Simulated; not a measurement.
# AlCdGaS4: relaxing cell and atoms

The start is AlCdGaS4, a structure type of another compound, with these elements put in. Where does it settle when we relax cell and atoms, and what is it like there?

All numbers below are computed with an electronic-structure code (DFT, LDA, no spin polarisation, plane waves, PAW).

## Step 1: The cell

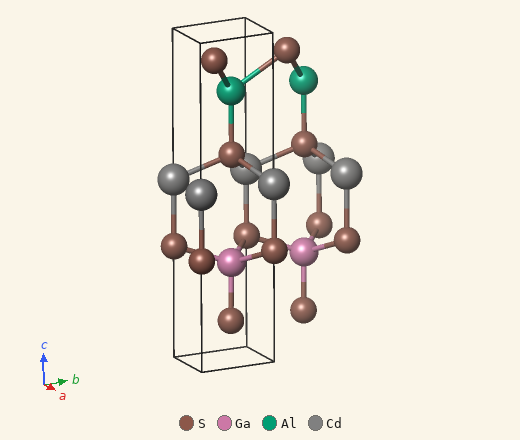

Viewed slightly off an axis; sulfur brown, gallium pink, aluminium teal, cadmium grey. 1×2×1 cells are drawn.

Cell: a = 3.821 Å, b = 3.835 Å, c = 12.291 Å, α = 89.94°, β = 90.95°, γ = 119.90°. First neighbours, in Å: S1: 3 Ga at 2.28 to 2.37, 1 Cd at 2.49; S2: 1 Ga at 2.17; Ga3: 4 S at 2.17 to 2.37; Al4: 4 S at 2.38 to 2.68; Cd5: 4 S at 2.31 to 2.49; S6: 3 Al at 2.59 to 2.68; S7: 3 Cd at 2.31 to 2.40, 1 Al at 2.38.

As a file:

```xyz
7
Lattice="3.8211 -0.0008 -0.0316 -1.9112 3.3246 0.0020 -0.1028 -0.0519 12.2904" Properties=species:S:1:pos:R:3 pbc="T T T"
S    -0.0329    0.0036    4.1477
S     0.0259    2.1780    1.2859
Ga    0.0154    2.1969    3.4601
Al   -0.0756    2.1917    9.8610
Cd   -0.0252   -0.0246    6.6395
S     1.8463    1.0108   11.3087
S    -0.0762    2.2233    7.4808
```

The first density is read from a saved solution for the starting cell.

## Step 2: The relaxation

Input file input.yaml:

```yaml
crystal:
  lattice:
    - [3.82110037, -0.00078791, -0.03162136]
    - [-1.91123281, 3.32459972, 0.00199203]
    - [-0.10277981, -0.05186394, 12.29040445]
  atoms:
    - { symbol: S, position: [0.003637, 0.006361, 0.337484] }
    - { symbol: S, position: [0.338157, 0.656852, 0.105388] }
    - { symbol: Ga, position: [0.344376, 0.665291, 0.282303] }
    - { symbol: Al, position: [0.337858, 0.671849, 0.803092] }
    - { symbol: Cd, position: [0.008463, 0.001038, 0.540242] }
    - { symbol: S, position: [0.667318, 0.318568, 0.92179] }
    - { symbol: S, position: [0.335716, 0.678314, 0.60942] }
kpoints:
  mp_grid: { grid: [5, 5, 2], shift: [0.0, 0.5, 0.5] }
magnetization:
  spin_polarized: false
scf:
  occupations: { method: gaussian, width: 0.0396 }
  lower_state_search: "off"
hamiltonian:
  pseudopotentials: { kind: paw }
  xc: lda
basis:
  ecutwfc: 420
  fft_grid_basis: typed
relax:
  max_steps: 60
  cell: { p_target: 0.0 }
output:
  forces: true
  stress: true
  eigenvalues: true
  populations: true
  elf: true
  write_potential: true
  volumetric_format: npy
  dos:
    e_range: [-12, 8]
    de: 0.05
    projected: { site_lists: { Al: [Al], Cd: [Cd], Ga: [Ga], S: [S] } }
  bader: false
checkpoint:
  read: saved_state
```

The run is started by

```
$ dft run input.yaml --threads 2 --pin off --max-ram 2560MiB --backend cpu --events-out ev --progress --plain --runs-dir out
```

Output:

```text
Warning: RAYON_NUM_THREADS=2 ignored (pool sized by the plan → 2); use --threads N
Engine: dft, aarch64-unknown-linux-gnu
Pseudopotentials: kind: paw
Pseudopotential: S, paw, valence charge 6, recommended cutoff 420 eV (normal), S.paw
Pseudopotential: Ga, paw, valence charge 13, recommended cutoff 420 eV (normal), Ga.paw
Pseudopotential: Al, paw, valence charge 3, recommended cutoff 420 eV (normal), Al.paw
Pseudopotential: Cd, paw, valence charge 20, recommended cutoff 420 eV (normal), Cd.paw
Functional definition: SPW92
  exchange = slater_x
  correlation = pw_c
Crystal: 7 atoms, lattice volume = 156.101 Å³
Basis set: ecut = 420 eV, 3057 PW (Γ)
Bands: 37, of which v1, the nominal top of the filled ones, is band 30 counted from 1 (29 counted from 0)
Symmetry: 1 space group operations
Space group: P1 (ITA 1), of the structure as read, at distance tolerance 5.4e-5 Å
k-points: 25 of 50 (time reversal used)
Non-local potential: S, projectors of the file, l = 0: 2, l = 1: 2, l = 2: 2
Non-local potential: Ga, projectors of the file, l = 0: 2, l = 1: 2, l = 2: 3, l = 3: 1
Non-local potential: Al, projectors of the file, l = 0: 2, l = 1: 2, l = 2: 1
Non-local potential: Cd, projectors of the file, l = 0: 3, l = 1: 2, l = 2: 2, l = 3: 1
PAW form: soft (Blöchl's): semilocal exchange-correlation on the pseudo side does not see the compensation charge
PAW frozen core: S, regenerated for the run's functional, and the local potential with it (the file was generated under x = pbe(κ = 0.804, μ = 0.2195149727645171), c = pbe(β = 0.06672455060314922))
PAW frozen core: Ga, regenerated for the run's functional, and the local potential with it (the file was generated under x = pbe(κ = 0.804, μ = 0.2195149727645171), c = pbe(β = 0.06672455060314922))
PAW frozen core: Al, regenerated for the run's functional, and the local potential with it (the file was generated under x = pbe(κ = 0.804, μ = 0.2195149727645171), c = pbe(β = 0.06672455060314922))
PAW frozen core: Cd, regenerated for the run's functional, and the local potential with it (the file was generated under x = pbe(κ = 0.804, μ = 0.2195149727645171), c = pbe(β = 0.06672455060314922))
PAW one-centre angular grid: S, 110 points (default); XC on 64 Gauss nodes
PAW one-centre angular grid: Ga, 590 points (default); XC on 64 Gauss nodes
PAW one-centre angular grid: Al, 110 points (default); XC on 64 Gauss nodes
PAW one-centre angular grid: Cd, 590 points (default); XC on 64 Gauss nodes
Initial density: read from a saved state, or passed on in memory by an earlier SCF of this step, an earlier step, the calling program or the single point that the run made first
Initial wavefunctions: pseudopotential atomic-orbital guess
Functional: x = slater, c = lda
iter 1 solved again at ethr=1.64e-5 eV; its pass at ethr=3.10e-3 eV (dr2=9.81e-3 eV) is discarded
SCF iter   1: F=—  HF=-15817.275509 eV  |F-HF|=—  |Δ(HF+E_count)|=         —  Δρ=6.34e-4  dr2=4.05e-3  ethr=1.64e-5  ⟨swp⟩=2.1  Hψ=5509  notcnv=0
preconditioner: auto → Resta (q_TF=auto, 2.326 Å⁻¹)  ε∞=4.6  [insulator: Δε(μ)=0.113 eV  Ē_g=11.233 eV  σ=0.040 eV  W_gap=0.95  n_scr=38 (ndim 8)  ℏωp=21.4 eV  f_vac=0.005  D(μ)=0.45/eV (n_scr^D=2)  ε∞_Penn≈4.6]
SCF iter   2: F=—  HF=-15817.275313 eV  |F-HF|=—  |Δ(HF+E_count)|=   1.95e-4  Δρ=2.58e-4  dr2=2.32e-4  ethr=6.75e-6  ⟨swp⟩=1.0  Hψ=925  notcnv=0
SCF iter   3: F=—  HF=-15817.275321 eV  |F-HF|=—  |Δ(HF+E_count)|=   7.35e-6  Δρ=9.99e-5  dr2=1.94e-5  ethr=3.86e-7  ⟨swp⟩=1.3  Hψ=953  notcnv=0
SCF iter   4: F=—  HF=-15817.275307 eV  |F-HF|=—  |Δ(HF+E_count)|=   1.38e-5  Δρ=2.47e-5  dr2=1.27e-6  ethr=3.24e-8  ⟨swp⟩=2.1  Hψ=1569  notcnv=0
SCF iter   5: F=—  HF=-15817.275307 eV  |F-HF|=—  |Δ(HF+E_count)|=   2.74e-7  Δρ=1.13e-5  dr2=2.30e-7  ethr=2.11e-9  ⟨swp⟩=2.0  Hψ=1533  notcnv=0
SCF iter   6: F=-15817.275307 eV  HF=-15817.275307 eV  |F-HF|=3.64e-9  |Δ(HF+E_count)|=   9.33e-8  Δρ=3.70e-6  dr2=2.46e-8  ethr=1.67e-10  ⟨swp⟩=9.2  Hψ=6463  notcnv=0
SCF 1 converged in 6 iterations: F = -15817.275307 eV  dr2 = 2.46e-8
relax step   1: F+E_penalty+E_count = -15817.27530666 eV  Δ(F+E_penalty+E_count) = +0.000e0 eV  max|allowed force component| = 3.063e0 eV/Å  Δτ_max = 0.0000 Å  P = -1.013 GPa  Ω = 156.101 Å³  (6 SCF iters, dr2 threshold 1.00e-7 eV, accepted)
Crystal: 7 atoms, lattice volume = 154.979 Å³
Basis set: ecut = 420 eV, 3023 PW (Γ)
Initial density: handed on by an earlier stage of this run
Initial wavefunctions: those handed on with the density
iter 1 solved again at ethr=1.95e-3 eV; its pass at ethr=3.10e-3 eV (dr2=1.17e0 eV) is discarded
SCF iter   1: F=—  HF=-15818.702771 eV  |F-HF|=—  |Δ(HF+E_count)|=         —  Δρ=1.26e-2  dr2=1.15e0  ethr=1.95e-3  ⟨swp⟩=1.0  Hψ=4883  notcnv=0
preconditioner: auto → Resta (q_TF=auto, 2.329 Å⁻¹)  ε∞=4.5  [insulator: Δε(μ)=0.102 eV  Ē_g=11.499 eV  σ=0.040 eV  W_gap=0.93  n_scr=38 (ndim 8)  ℏωp=21.5 eV  f_vac=0.007  D(μ)=0.61/eV (n_scr^D=2)  ε∞_Penn≈4.5]
SCF iter   2: F=—  HF=-15818.574787 eV  |F-HF|=—  |Δ(HF+E_count)|=   1.28e-1  Δρ=5.49e-3  dr2=1.70e-1  ethr=1.92e-3  ⟨swp⟩=2.2  Hψ=1082  notcnv=0
SCF iter   3: F=—  HF=-15818.539037 eV  |F-HF|=—  |Δ(HF+E_count)|=   3.57e-2  Δρ=2.22e-3  dr2=2.61e-2  ethr=2.83e-4  ⟨swp⟩=2.0  Hψ=1224  notcnv=0  defer=56
SCF iter   4: F=—  HF=-15818.531800 eV  |F-HF|=—  |Δ(HF+E_count)|=   7.24e-3  Δρ=5.49e-4  dr2=1.54e-3  ethr=4.35e-5  ⟨swp⟩=2.0  Hψ=1199  notcnv=0  defer=57
SCF iter   5: F=—  HF=-15818.531401 eV  |F-HF|=—  |Δ(HF+E_count)|=   3.99e-4  Δρ=2.12e-4  dr2=1.29e-4  ethr=2.57e-6  ⟨swp⟩=2.0  Hψ=1421  notcnv=0  defer=57
SCF iter   6: F=—  HF=-15818.531391 eV  |F-HF|=—  |Δ(HF+E_count)|=   1.02e-5  Δρ=1.57e-4  dr2=2.97e-5  ethr=2.15e-7  ⟨swp⟩=2.0  Hψ=1567  notcnv=0  defer=57
SCF iter   7: F=—  HF=-15818.531364 eV  |F-HF|=—  |Δ(HF+E_count)|=   2.68e-5  Δρ=4.05e-5  dr2=4.32e-6  ethr=4.96e-8  ⟨swp⟩=2.0  Hψ=1521  notcnv=0  defer=57
SCF iter   8: F=-15818.531364 eV  HF=-15818.531364 eV  |F-HF|=1.01e-7  |Δ(HF+E_count)|=   5.93e-7  Δρ=1.10e-5  dr2=2.56e-7  ethr=1.17e-9  ⟨swp⟩=15.3  Hψ=8218  notcnv=0
SCF 2 converged in 8 iterations: F = -15818.531364 eV  dr2 = 2.56e-7
  Residual-converged pass: ⟨swp⟩=1.0  Hψ=1025  notcnv=0  max |occ|·‖R‖ = 6.9e-9 eV (tolerance 1.0e-8 eV)  dr2=2.56e-7  dr2_onsite=1.30e-8  max |Δocc| = 1.8e-11
relax step   2: F+E_penalty+E_count = -15818.53136370 eV  Δ(F+E_penalty+E_count) = -1.256e0 eV  max|allowed force component| = 1.767e0 eV/Å  Δτ_max = 0.1950 Å  P = -1.060 GPa  Ω = 154.979 Å³  energy of the carried Pulay correction = +1.532e-4 eV  (8 SCF iters, dr2 threshold 7.00e-7 eV, accepted)
Crystal: 7 atoms, lattice volume = 151.918 Å³
Basis set: ecut = 420 eV, 2965 PW (Γ)
iter 1 solved again at ethr=9.68e-4 eV; its pass at ethr=3.10e-3 eV (dr2=5.81e-1 eV) is discarded
SCF iter   1: F=—  HF=-15819.286159 eV  |F-HF|=—  |Δ(HF+E_count)|=         —  Δρ=1.31e-2  dr2=5.78e-1  ethr=9.68e-4  ⟨swp⟩=1.0  Hψ=4968  notcnv=0
preconditioner: auto → Resta (q_TF=auto, 2.337 Å⁻¹)  ε∞=4.5  [insulator: Δε(μ)=0.197 eV  Ē_g=11.571 eV  σ=0.040 eV  W_gap=1.00  n_scr=38 (ndim 8)  ℏωp=21.7 eV  f_vac=0.007  D(μ)=0.01/eV (n_scr^D=0)  ε∞_Penn≈4.5]
SCF iter   2: F=—  HF=-15819.206929 eV  |F-HF|=—  |Δ(HF+E_count)|=   7.92e-2  Δρ=5.71e-3  dr2=5.49e-2  ethr=9.63e-4  ⟨swp⟩=2.0  Hψ=1101  notcnv=0
SCF iter   3: F=—  HF=-15819.194175 eV  |F-HF|=—  |Δ(HF+E_count)|=   1.28e-2  Δρ=2.41e-3  dr2=1.33e-2  ethr=9.15e-5  ⟨swp⟩=2.0  Hψ=1231  notcnv=0  defer=53
SCF iter   4: F=—  HF=-15819.190264 eV  |F-HF|=—  |Δ(HF+E_count)|=   3.91e-3  Δρ=4.25e-4  dr2=6.53e-4  ethr=2.22e-5  ⟨swp⟩=2.0  Hψ=1458  notcnv=0  defer=53
SCF iter   5: F=—  HF=-15819.190174 eV  |F-HF|=—  |Δ(HF+E_count)|=   8.96e-5  Δρ=1.60e-4  dr2=5.61e-5  ethr=1.09e-6  ⟨swp⟩=2.0  Hψ=1508  notcnv=0  defer=55
SCF iter   6: F=—  HF=-15819.190169 eV  |F-HF|=—  |Δ(HF+E_count)|=   5.09e-6  Δρ=1.01e-4  dr2=1.54e-5  ethr=9.35e-8  ⟨swp⟩=2.0  Hψ=1561  notcnv=0  defer=56
SCF iter   7: F=—  HF=-15819.190160 eV  |F-HF|=—  |Δ(HF+E_count)|=   9.15e-6  Δρ=2.54e-5  dr2=1.13e-6  ethr=2.56e-8  ⟨swp⟩=2.0  Hψ=1521  notcnv=0  defer=57
SCF iter   8: F=-15819.190160 eV  HF=-15819.190160 eV  |F-HF|=5.90e-8  |Δ(HF+E_count)|=   2.24e-7  Δρ=9.18e-6  dr2=1.18e-7  ethr=1.17e-9  ⟨swp⟩=14.3  Hψ=7324  notcnv=0
SCF 3 converged in 8 iterations: F = -15819.190160 eV  dr2 = 1.18e-7
  Residual-converged pass: ⟨swp⟩=1.0  Hψ=1025  notcnv=0  max |occ|·‖R‖ = 7.0e-9 eV (tolerance 1.0e-8 eV)  dr2=1.18e-7  dr2_onsite=4.36e-8  max |Δocc| = 3.6e-11
relax step   3: F+E_penalty+E_count = -15819.19015975 eV  Δ(F+E_penalty+E_count) = -6.588e-1 eV  max|allowed force component| = 5.343e-1 eV/Å  Δτ_max = 0.1949 Å  P = +0.128 GPa  Ω = 151.918 Å³  energy of the carried Pulay correction = +5.768e-4 eV  (8 SCF iters, dr2 threshold 7.00e-7 eV, accepted)
[... from here on, the SCF cycles and remarks between the steps are left out ...]
relax step   4: F+E_penalty+E_count = -15819.28309217 eV  Δ(F+E_penalty+E_count) = -9.293e-2 eV  max|allowed force component| = 5.049e-1 eV/Å  Δτ_max = 0.1947 Å  P = +0.187 GPa  Ω = 148.404 Å³  energy of the carried Pulay correction = +1.074e-3 eV  (7 SCF iters, dr2 threshold 7.00e-7 eV, accepted)
relax step   5: F+E_penalty+E_count = -15819.32795104 eV  Δ(F+E_penalty+E_count) = -4.486e-2 eV  max|allowed force component| = 3.420e-1 eV/Å  Δτ_max = 0.0932 Å  P = -0.074 GPa  Ω = 149.923 Å³  energy of the carried Pulay correction = +8.576e-4 eV  (6 SCF iters, dr2 threshold 7.00e-7 eV, accepted)
relax step   6: F+E_penalty+E_count = -15819.42925901 eV  Δ(F+E_penalty+E_count) = -1.013e-1 eV  max|allowed force component| = 3.723e-1 eV/Å  Δτ_max = 0.1972 Å  P = -0.402 GPa  Ω = 150.514 Å³  energy of the carried Pulay correction = +7.740e-4 eV  (7 SCF iters, dr2 threshold 7.00e-7 eV, accepted)
```

(Continued in part 2 of 2.)

The run behind this (7 atoms in its input) needed 3.6 min of wall time on 2 threads of Arm Neoverse V1, with a peak memory of 0.46 GiB. The host was shared, so the time is rough. The program was a development build.
